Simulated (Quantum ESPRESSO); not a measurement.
# RhAl(110), 4 layers against a metal electrode, stepped through the charge of the slab, part 2 of 4

What law, if any, do the results for RhAl(110), 4 layers against a metal electrode follow against the charge of the slab?

Quantum ESPRESSO 7.5; plane-wave DFT, PBE, GBRV ultrasoft pseudopotentials.

So far. Step 2 (Variable-cell relaxation of the reference):  The last row is no step: it is a fresh SCF in the final cell with a new plane-wave basis, -0 meV from the row before.

The structure was built from a prototype and need not be the compound's stable phase.

### 3. Relaxing the ions of the reference

What the set-up leaves free in this member is relaxed.

System of this step: RhAl(110), 4 layers. The cell holds 8 atoms: 4 Rh and 4 Al. Its edges and angles: a = 3.002 Å, b = 4.246 Å, c = 21.380 Å, α = 90.0°, β = 90.0°, γ = 90.0°. It derives from RhAl. Vacuum lies along c.

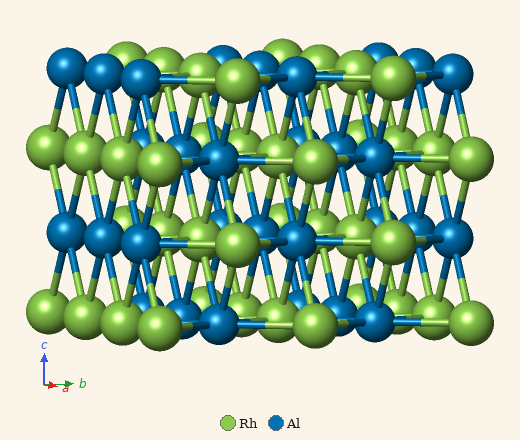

The cell of this step (rhodium green, aluminium blue). 3×2×1 cells are drawn. Some periodic images of atoms are drawn too.

ref.relax.in

```
&control
  prefix = 'ref.relax'
  outdir = './out'
  pseudo_dir = './pseudo'
  nstep = 40
  forc_conv_thr = 0.001
  calculation = 'relax'
/
&system
  ibrav = 0
  nat = 8
  ntyp = 2
  ecutwfc = 40
  ecutrho = 200
  occupations = 'smearing'
  smearing = 'mv'
  degauss = 0.02
/
&electrons
  conv_thr = 1e-08
  mixing_beta = 0.4
  electron_maxstep = 120
  mixing_mode = 'local-TF'
/
&ions
/
ATOMIC_SPECIES
  Rh  102.9055  rh_pbe_v1.4.uspp.F.UPF
  Al  26.9815  al_pbe_v1.uspp.F.UPF
CELL_PARAMETERS angstrom
  3.00226241900000 0.00000000000000 0.00000000000000
  0.00000000000000 4.24582035900000 0.00000000000000
  0.00000000000000 0.00000000000000 21.37997237624401
ATOMIC_POSITIONS crystal
  Rh  0.000000000000 0.000000000000 0.351058494688
  Al  0.500000000000 0.500000000000 0.351058494688
  Rh  0.000000000000 0.500000000000 0.450352831563
  Al  0.500000000000 0.000000000000 0.450352831563
  Rh  0.000000000000 0.000000000000 0.549647168437
  Al  0.500000000000 0.500000000000 0.549647168437
  Rh  0.000000000000 0.500000000000 0.648941505312
  Al  0.500000000000 0.000000000000 0.648941505312
K_POINTS automatic
  10 8 1 0 0 0
```

On the command line:

```console
OMP_NUM_THREADS=1 mpirun -n 4 pw.x -nk 4 -in ref.relax.in > ref.relax.out
```

Log:

```text
[banner, memory and clock lines left out]
Program PWSCF v.7.5 starts

          URL

     Message from routine setup:
     using ibrav=0 with symmetry is DISCOURAGED, use correct ibrav instead

     G-vector sticks info

     bravais-lattice index     =            0
     lattice parameter (alat)  =       5.6735  a.u.
     unit-cell volume          =    1839.1367 (a.u.)^3
     number of atoms/cell      =            8
     number of atomic types    =            2
     number of electrons       =        72.00
     number of Kohn-Sham states=           43
     kinetic-energy cutoff     =      40.0000  Ry
     charge density cutoff     =     200.0000  Ry
     scf convergence threshold =      1.0E-08
     mixing beta               =       0.4000
     number of iterations used =            8  local-TF  mixing
     energy convergence thresh.=      1.0E-04
     force convergence thresh. =      1.0E-03
     Exchange-correlation= SLA  PW   PBE  PBE
                           (   1   4   3   4   0   0   0)
     nstep                     =           40

     celldm(1)=   5.673454  celldm(2)=   0.000000  celldm(3)=   0.000000
     celldm(4)=   0.000000  celldm(5)=   0.000000  celldm(6)=   0.000000

     crystal axes: (cart. coord. in units of alat)
               a(1) = (   1.000000   0.000000   0.000000 )
               a(2) = (   0.000000   1.414207   0.000000 )
               a(3) = (   0.000000   0.000000   7.121287 )

     reciprocal axes: (cart. coord. in units 2 pi/alat)
               b(1) = (  1.000000  0.000000  0.000000 )
               b(2) = (  0.000000  0.707110  0.000000 )
               b(3) = (  0.000000  0.000000  0.140424 )

     PseudoPot. # 1 for Rh read from file:
     ./pseudo/rh_pbe_v1.4.uspp.F.UPF
     Pseudo is Ultrasoft + core correction, Zval = 15.0
     Generated by new atomic code, or converted to UPF format
     Using radial grid of  969 points,  7 beta functions with:
                l(1) =   0
                l(2) =   0
                l(3) =   1
                l(4) =   1
                l(5) =   2
                l(6) =   2
                l(7) =   2
     Q(r) pseudized with  8 coefficients,  rinner =    1.200   1.200   1.200
                                                       1.200   1.200

     PseudoPot. # 2 for Al read from file:
     ./pseudo/al_pbe_v1.uspp.F.UPF
     Pseudo is Ultrasoft + core correction, Zval =  3.0
     Generated by new atomic code, or converted to UPF format
     Using radial grid of  893 points,  3 beta functions with:
                l(1) =   0
                l(2) =   1
                l(3) =   2
     Q(r) pseudized with  8 coefficients,  rinner =    0.900   0.900   0.900
                                                       0.900   0.900

     atomic species   valence    mass     pseudopotential
     Rh               15.00   102.90550     Rh( 1.00)
     Al                3.00    26.98150     Al( 1.00)

      8 Sym. Ops., with inversion, found ( 4 have fractional translation)

   Cartesian axes

     site n.     atom                  positions (alat units)
         1        Rh     tau(   1) = (   0.0000000   0.0000000   2.4999883  )
         2        Al     tau(   2) = (   0.5000000   0.7071035   2.4999883  )
         3        Rh     tau(   3) = (   0.0000000   0.7071035   3.2070918  )
         4        Al     tau(   4) = (   0.5000000   0.0000000   3.2070918  )
         5        Rh     tau(   5) = (   0.0000000   0.0000000   3.9141952  )
         6        Al     tau(   6) = (   0.5000000   0.7071035   3.9141952  )
         7        Rh     tau(   7) = (   0.0000000   0.7071035   4.6212987  )
         8        Al     tau(   8) = (   0.5000000   0.0000000   4.6212987  )

     number of k points=    30  Marzari-Vanderbilt smearing, width (Ry)=  0.0200
                       cart. coord. in units 2pi/alat
        k(    1) = (   0.0000000   0.0000000   0.0000000), wk =   0.0250000
        k(    2) = (   0.0000000   0.0883888   0.0000000), wk =   0.0500000
        k(    3) = (   0.0000000   0.1767775   0.0000000), wk =   0.0500000
        k(    4) = (   0.0000000   0.2651663   0.0000000), wk =   0.0500000
        k(    5) = (   0.0000000  -0.3535550   0.0000000), wk =   0.0250000
        k(    6) = (   0.1000000   0.0000000   0.0000000), wk =   0.0500000
        k(    7) = (   0.1000000   0.0883888   0.0000000), wk =   0.1000000
        k(    8) = (   0.1000000   0.1767775   0.0000000), wk =   0.1000000
        k(    9) = (   0.1000000   0.2651663   0.0000000), wk =   0.1000000
        k(   10) = (   0.1000000  -0.3535550   0.0000000), wk =   0.0500000
        k(   11) = (   0.2000000   0.0000000   0.0000000), wk =   0.0500000
        k(   12) = (   0.2000000   0.0883888   0.0000000), wk =   0.1000000
        k(   13) = (   0.2000000   0.1767775   0.0000000), wk =   0.1000000
        k(   14) = (   0.2000000   0.2651663   0.0000000), wk =   0.1000000
        k(   15) = (   0.2000000  -0.3535550   0.0000000), wk =   0.0500000
        k(   16) = (   0.3000000   0.0000000   0.0000000), wk =   0.0500000
        k(   17) = (   0.3000000   0.0883888   0.0000000), wk =   0.1000000
        k(   18) = (   0.3000000   0.1767775   0.0000000), wk =   0.1000000
        k(   19) = (   0.3000000   0.2651663   0.0000000), wk =   0.1000000
        k(   20) = (   0.3000000  -0.3535550   0.0000000), wk =   0.0500000
        k(   21) = (   0.4000000   0.0000000   0.0000000), wk =   0.0500000
        k(   22) = (   0.4000000   0.0883888   0.0000000), wk =   0.1000000
        k(   23) = (   0.4000000   0.1767775   0.0000000), wk =   0.1000000
        k(   24) = (   0.4000000   0.2651663   0.0000000), wk =   0.1000000
        k(   25) = (   0.4000000  -0.3535550   0.0000000), wk =   0.0500000
        k(   26) = (  -0.5000000   0.0000000   0.0000000), wk =   0.0250000
        k(   27) = (  -0.5000000   0.0883888   0.0000000), wk =   0.0500000
        k(   28) = (  -0.5000000   0.1767775   0.0000000), wk =   0.0500000
        k(   29) = (  -0.5000000   0.2651663   0.0000000), wk =   0.0500000
        k(   30) = (  -0.5000000  -0.3535550   0.0000000), wk =   0.0250000

     Dense  grid:    87825 G-vectors     FFT dimensions: (  25,  40, 192)

     Smooth grid:    62917 G-vectors     FFT dimensions: (  24,  36, 180)

     Initial potential from superposition of free atoms

     starting charge      69.9897, renormalised to      72.0000

     negative rho (up, down):  2.189E-01 0.000E+00
     Starting wfcs are   64 randomized atomic wfcs

     per-process dynamical memory:   121.4 Mb

     Self-consistent Calculation

     iteration #  1     ecut=    40.00 Ry     beta= 0.40
[...]
-42.5198 -42.5190 -42.4248 -42.4245  -3.4655  -2.9155  -2.2974  -2.0166
    -1.3540  -1.1714  -0.7311  -0.6292  -0.3536   0.0762   0.3956   0.4970
     0.9495   0.9829   1.2425   1.3769   1.6801   1.8576   1.8754   2.0486
     2.4026   2.6469   2.9040   4.0519   4.4447   4.5060   4.5949   4.9336
     6.5503   7.0342   7.6281

          k = 0.4000 0.2652 0.0000 (  7858 PWs)   bands (ev):

   -42.9540 -42.9471 -42.9335 -42.9251 -42.8450 -42.8395 -42.6547 -42.6547
   -42.5200 -42.5192 -42.4244 -42.4240  -3.2178  -2.9407  -2.3764  -2.2344
    -1.0229  -0.7304  -0.5755  -0.4476   0.1317   0.3350   0.4294   0.6675
     0.8661   1.1370   1.2019   1.3829   1.6007   1.6209   1.8006   1.8563
     2.2944   2.3457   2.8518   2.9055   3.6034   4.1589   4.7025   4.9506
     6.4693   6.5466   7.5634

          k = 0.4000-0.3536 0.0000 (  7846 PWs)   bands (ev):

   -42.9505 -42.9505 -42.9307 -42.9307 -42.8414 -42.8414 -42.6547 -42.6547
   -42.5196 -42.5196 -42.4240 -42.4240  -3.0350  -3.0350  -2.3680  -2.3680
    -0.6463  -0.6463  -0.3884  -0.3884   0.2110   0.2110   0.7930   0.7930
     1.0180   1.0180   1.1561   1.1561   1.7089   1.7089   1.8828   1.8828
     2.0575   2.0575   2.3925   2.3925   3.7438   3.7438   4.9248   4.9248
     6.3395   6.3395   7.7007

          k =-0.5000 0.0000 0.0000 (  7844 PWs)   bands (ev):

   -42.9726 -42.9539 -42.9310 -42.9041 -42.8579 -42.8374 -42.6668 -42.6667
   -42.5182 -42.5177 -42.4244 -42.4238  -2.6939  -2.5789  -2.4711  -2.0293
    -1.6527  -1.6467  -1.2425  -0.8630  -0.8032  -0.0207   0.0180   0.4444
     0.6123   0.6564   0.8424   1.7593   1.8708   1.9835   2.0931   2.4924
     3.0926   3.2345   3.3713   4.1844   4.4437   4.8954   5.3246   6.0607
     6.6833   7.2329   7.6298

          k =-0.5000 0.0884 0.0000 (  7868 PWs)   bands (ev):

   -42.9718 -42.9546 -42.9316 -42.9078 -42.8550 -42.8374 -42.6668 -42.6668
   -42.5181 -42.5179 -42.4240 -42.4237  -2.7465  -2.5627  -2.4265  -2.0721
    -1.7044  -1.5268  -1.1228  -0.8223  -0.6633  -0.0330   0.0617   0.5791
     0.6774   0.7461   1.0046   1.6696   1.7367   2.0009   2.1025   2.4019
     2.9776   3.2675   3.2923   4.1618   4.3637   4.7497   5.1982   5.8414
     6.6106   7.2167   7.5752

          k =-0.5000 0.1768 0.0000 (  7860 PWs)   bands (ev):

   -42.9696 -42.9564 -42.9323 -42.9157 -42.8492 -42.8376 -42.6668 -42.6667
   -42.5185 -42.5178 -42.4236 -42.4233  -2.8587  -2.7441  -2.1693  -1.9890
    -1.8833  -1.1916  -0.8120  -0.6827  -0.2633   0.0908   0.3337   0.5384
     0.8320   0.8373   1.3355   1.5303   1.8822   1.8925   1.9025   2.1159
     2.9634   3.1132   3.1559   4.0800   4.1154   4.2219   4.6782   4.9497
     6.5417   7.0440   7.3123

          k =-0.5000 0.2652 0.0000 (  7862 PWs)   bands (ev):

   -42.9664 -42.9593 -42.9320 -42.9237 -42.8438 -42.8384 -42.6668 -42.6668
   -42.5187 -42.5179 -42.4232 -42.4228  -2.9502  -2.8970  -2.2454  -2.0958
    -1.3477  -0.7562  -0.4660  -0.4196   0.1962   0.2012   0.4114   0.7801
     0.8074   1.0950   1.1150   1.4415   1.6424   1.8196   2.0664   2.2826
     2.5659   3.0227   3.0443   3.2675   3.7667   3.9015   4.1261   4.3502
     6.2718   6.3525   7.2123

          k =-0.5000-0.3536 0.0000 (  7848 PWs)   bands (ev):

   -42.9628 -42.9628 -42.9293 -42.9293 -42.8403 -42.8403 -42.6668 -42.6668
   -42.5184 -42.5184 -42.4228 -42.4228  -2.9691  -2.9691  -2.2292  -2.2292
    -0.7520  -0.7520  -0.1038  -0.1038  -0.0719  -0.0719   0.9057   0.9057
     1.0220   1.0220   1.0739   1.0739   1.8226   1.8226   2.1194   2.1194
     2.4539   2.4539   3.2355   3.2355   3.4552   3.4552   4.1715   4.1715
     6.0609   6.0609   7.3423

     the Fermi energy is     3.3195 ev

!    total energy              =    -712.05249825 Ry
     estimated scf accuracy    <          2.9E-11 Ry
     smearing contrib. (-TS)   =       0.00024603 Ry
     internal energy E=F+TS    =    -712.05274428 Ry

     The total energy is F=E-TS. E is the sum of the following terms:
     one-electron contribution =   -3882.41891188 Ry
     hartree contribution      =    1961.33329363 Ry
     xc contribution           =    -137.36278634 Ry
     ewald contribution        =    1346.39566030 Ry

     convergence has been achieved in  11 iterations

     negative rho (up, down):  2.294E-01 0.000E+00

     Forces acting on atoms (cartesian axes, Ry/au):

     atom    1 type  1   force =     0.00000000    0.00000000    0.00081578
     atom    2 type  2   force =     0.00000000    0.00000000   -0.00035673
     atom    3 type  1   force =     0.00000000    0.00000000   -0.00118568
     atom    4 type  2   force =     0.00000000    0.00000000    0.00195097
     atom    5 type  1   force =     0.00000000    0.00000000    0.00118568
     atom    6 type  2   force =     0.00000000    0.00000000   -0.00195097
     atom    7 type  1   force =     0.00000000    0.00000000   -0.00081578
     atom    8 type  2   force =     0.00000000    0.00000000    0.00035673

     Total force =     0.003466     Total SCF correction =     0.000018
     Energy error            =      4.0E-05 Ry
     Gradient error          =      2.0E-03 Ry/Bohr

     number of scf cycles    =   8
     number of bfgs steps    =   7

     energy             old  =    -712.0524585834 Ry
     energy             new  =    -712.0524982512 Ry

     CASE: energy            _new < energy            _old

     new trust radius        =       0.0099873283 bohr
     new conv_thr            =            1.0E-10 Ry

ATOMIC_POSITIONS (crystal)
Rh               0.0000000000        0.0000000000        0.3547074721
Al               0.5000000000        0.5000000000        0.3487799573
Rh               0.0000000000        0.5000000000        0.4521968340
Al               0.5000000000        0.0000000000        0.4492272829
Rh               0.0000000000        0.0000000000        0.5478031660
Al               0.5000000000        0.5000000000        0.5507727171
Rh               0.0000000000        0.5000000000        0.6452925279
Al               0.5000000000        0.0000000000        0.6512200427

     XML data file
     NEW-OLD atomic charge density approx. for the potential

     negative rho (up, down):  2.289E-01 0.000E+00

     per-process dynamical memory:   139.4 Mb

     Self-consistent Calculation

     iteration #  1     ecut=    40.00 Ry     beta= 0.40
     Davidson diagonalization with overlap
     ethr =  1.00E-06,  avg # of iterations =  5.0

     negative rho (up, down):  2.289E-01 0.000E+00

     total energy              =    -712.05253473 Ry
     estimated scf accuracy    <       0.00010597 Ry

     iteration #  2     ecut=    40.00 Ry     beta= 0.40
     Davidson diagonalization with overlap
     ethr =  1.47E-07,  avg # of iterations =  1.3

     negative rho (up, down):  2.289E-01 0.000E+00

     total energy              =    -712.05253275 Ry
     estimated scf accuracy    <       0.00004157 Ry

     iteration #  3     ecut=    40.00 Ry     beta= 0.40
     Davidson diagonalization with overlap
     ethr =  5.77E-08,  avg # of iterations =  1.4

     negative rho (up, down):  2.289E-01 0.000E+00

     total energy              =    -712.05253380 Ry
     estimated scf accuracy    <       0.00000434 Ry

     iteration #  4     ecut=    40.00 Ry     beta= 0.40
     Davidson diagonalization with overlap
     ethr =  6.03E-09,  avg # of iterations =  2.3

     negative rho (up, down):  2.289E-01 0.000E+00

     total energy              =    -712.05253432 Ry
     estimated scf accuracy    <       0.00000053 Ry

     iteration #  5     ecut=    40.00 Ry     beta= 0.40
     Davidson diagonalization with overlap
     ethr =  7.33E-10,  avg # of iterations =  2.5

     negative rho (up, down):  2.289E-01 0.000E+00

     total energy              =    -712.05253427 Ry
     estimated scf accuracy    <       0.00000027 Ry

     iteration #  6     ecut=    40.00 Ry     beta= 0.40
     Davidson diagonalization with overlap
     ethr =  3.76E-10,  avg # of iterations =  1.9

     negative rho (up, down):  2.289E-01 0.000E+00

     total energy              =    -712.05253427 Ry
     estimated scf accurac
```

Wall time 11 min (4 MPI ranks of Intel Xeon Platinum 8375C at 2.90GHz (Ice Lake), shared host); peak memory 1.1 GiB; 43 min of CPU time.

Relaxation path:

```
step  energy less that of the first step (eV)  largest force (eV/Å)
   1                                   0.0000                0.7571
   2                                  -0.0427                0.6031
   3                                  -0.0769                0.4257
   4                                  -0.1041                0.1450
   5                                  -0.1077                0.1172
   6                                  -0.1084                0.1001
   7                                  -0.1089                0.0792
   8                                  -0.1094                0.0502
   9                                  -0.1099                0.0448
  10                                  -0.1101                0.0419
  11                                  -0.1102                0.0272
  12                                  -0.1103                0.0069
```

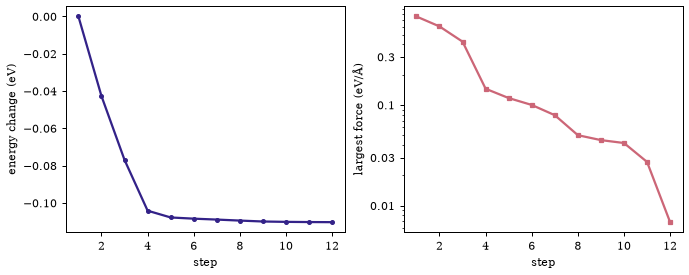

Energy and largest force along the relaxation.

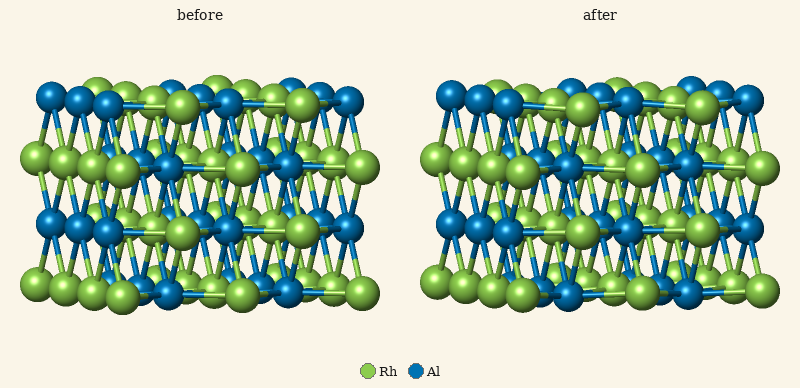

The structure before and after the relaxation, drawn at the same scale.

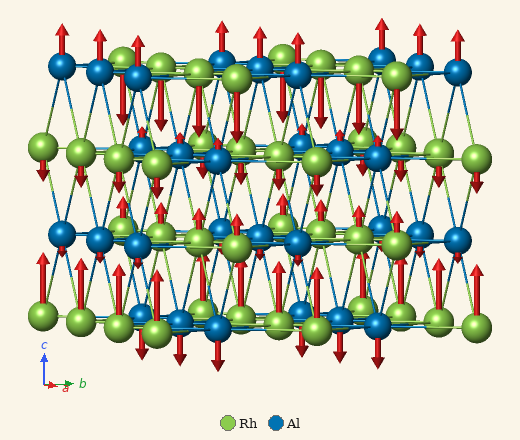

Displacements in the relaxation, exaggerated; the longest in the cell stands for 0.08 Å. 3×2×1 cells are drawn. Some periodic images of atoms are drawn too.

The atoms that moved most (Å):

```
atom     dx     dy      dz  length
 Rh1  0.000  0.000   0.083   0.083
 Rh7  0.000  0.000  -0.083   0.083
 Al8  0.000  0.000   0.051   0.051
 Al2  0.000  0.000  -0.051   0.051
 Rh5  0.000  0.000  -0.035   0.035
 Rh3  0.000  0.000   0.035   0.035
 Al4  0.000  0.000  -0.018   0.018
 Al6  0.000  0.000   0.018   0.018
```

The relaxation lowers the energy by 14 meV an atom.

Numbers from this step:

```
free energy  : -9687.9686 eV
Fermi energy : 3.322 eV
```

(Part 2 of 4 ends here.)

[Logs are printed without paths, hosts, clocks, repeated set-up lines and the standing remarks that a program may print on its own settings, such as how far it seeks lower states.]

[Hosts, paths, dates, database ids (printed as entryN), source tags and the programs' standing remarks are cut or masked in the printed files.]

[Maps of the electrostatic potential energy from the unnamed code leave out the sawtooth potential of an applied field or a dipole correction, so their vacuum need not be flat; planar profiles and work functions include it.]
